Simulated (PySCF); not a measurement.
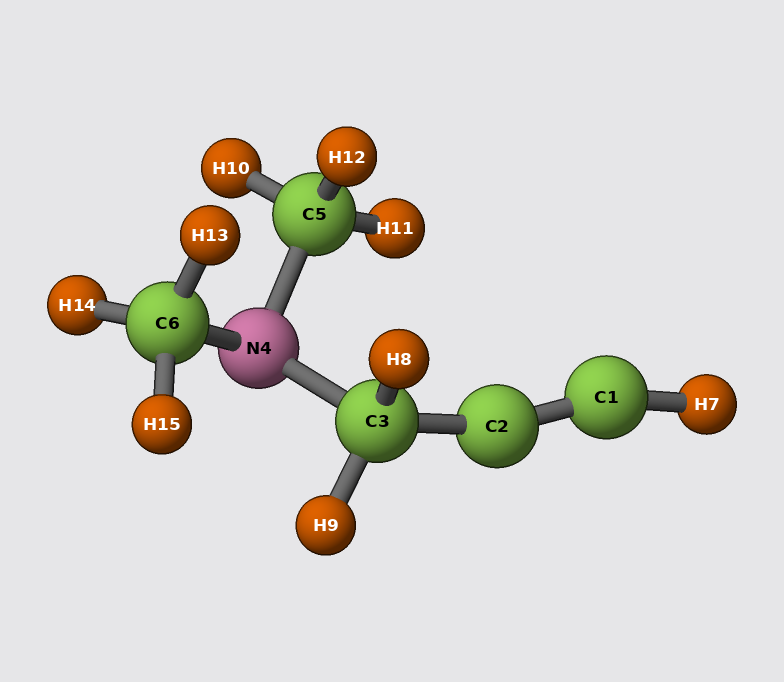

Geometry: a frame of a GFN2-xTB molecular-dynamics simulation, not a minimum. Level of theory: GIAO PBE0/pcSseg-1 NMR shielding, non-relativistic, gas phase (PySCF 2.14.0). Principal shieldings σ11 ≤ σ22 ≤ σ33, span Ω = σ33 − σ11, skew κ = 3(σiso − σ22)/Ω.

Give the shielding tensors of the N atoms.

```
atom    σ11    σ22    σ33   σiso     Ω     κ
  N4  179.3  185.8  222.3  195.8  43.0  0.69
```

Shieldings and span in ppm.

The PBE0/pcSseg-1 NMR shielding run behind this (15 atoms in its input) needed 26 s of wall time on one thread (processor not recorded).
